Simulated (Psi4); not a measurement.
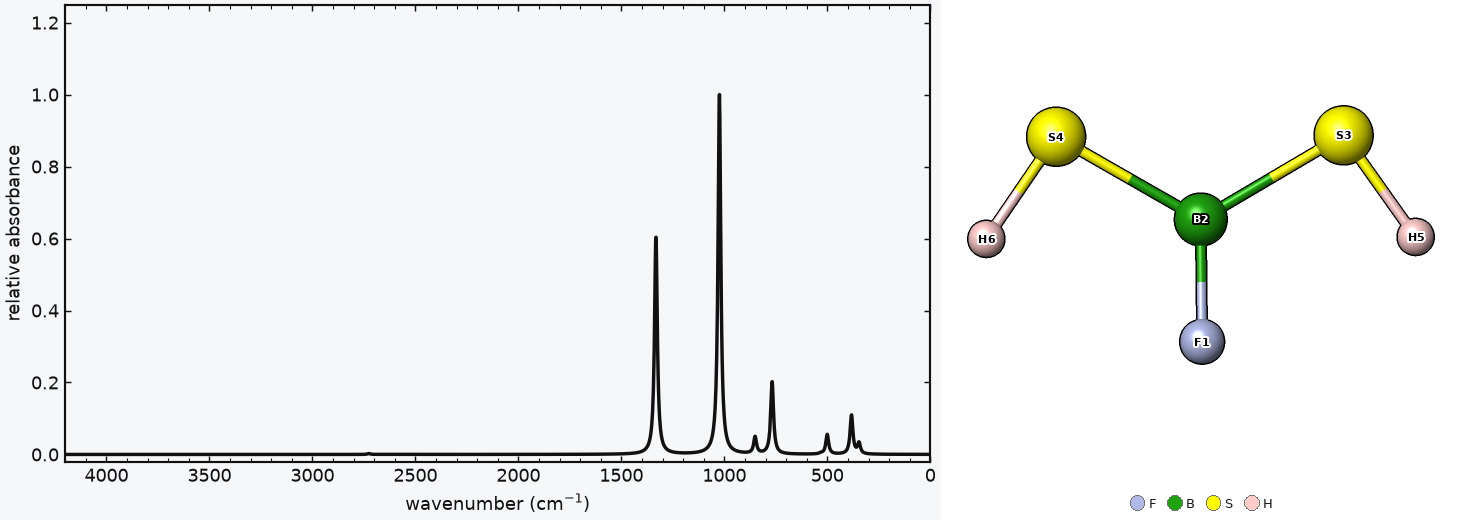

Infrared spectrum of BH₂S₂F, SMILES FB(S)S. Unscaled harmonic wavenumbers and double-harmonic intensities, CAM-B3LYP/def2-SVP in Psi4, at a geometry relaxed at this level, isolated molecule. Modes within 2 cm⁻¹ of each other count as one line, with their intensities summed. Lorentzian lines of 16 cm⁻¹ full width. Close modes add up in the curve.

Q: Which lines are the most intense?

A: 1023.9 cm⁻¹ (336.4 km/mol), 1332.2 cm⁻¹ (205.5 km/mol) and 767.9 cm⁻¹ (67.6 km/mol).

Q: Which is the highest mode?

A: 2725.8 cm⁻¹ (0.9 km/mol), a very weak line.

Q: List the modes.

A:
| cm⁻¹ | km/mol |
| --- | --- |
| 226.8 (×2) | 0.0 |
| 346.2 | 10.1 |
| 382.6 | 36.6 |
| 500.4 | 18.5 |
| 531.7 | 0.8 |
| 767.9 | 67.6 |
| 850.7 | 15.7 |
| 1023.9 | 336.4 |
| 1332.2 | 205.5 |
| 2725.8 (×2) | 0.9 |

Caveats: double-zeta basis.

Run time: the Psi4 run behind this (6 atoms in its input) took 1.9 min (wall time) on one thread of Intel Xeon 6975P-C (Granite Rapids). The host was shared, so the time is rough.
